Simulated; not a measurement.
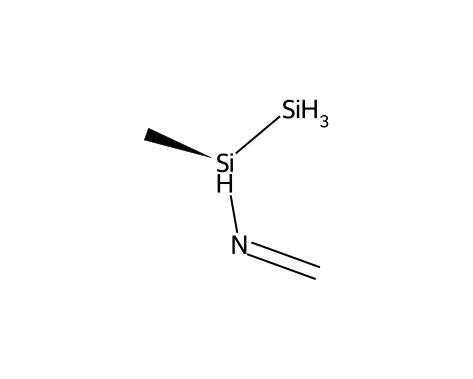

The picture comes from a calculation with the program.

A structural formula.

Give its SMILES.

Answer. C=N[Si@@H](C)[SiH3]

Give the formula, hydrogens included.

Answer. C2H9NSi2.

An optimisation with PBE0-D4/def2-TZVP gave a structure of which point group?

Answer. C1.

Time and hardware: the PBE0-D4/def2-TZVP relaxation behind this (14 atoms in its input) took 65 s (wall time) on 4 threads of Arm Neoverse N1. The host was shared with other jobs. The program was a development build.
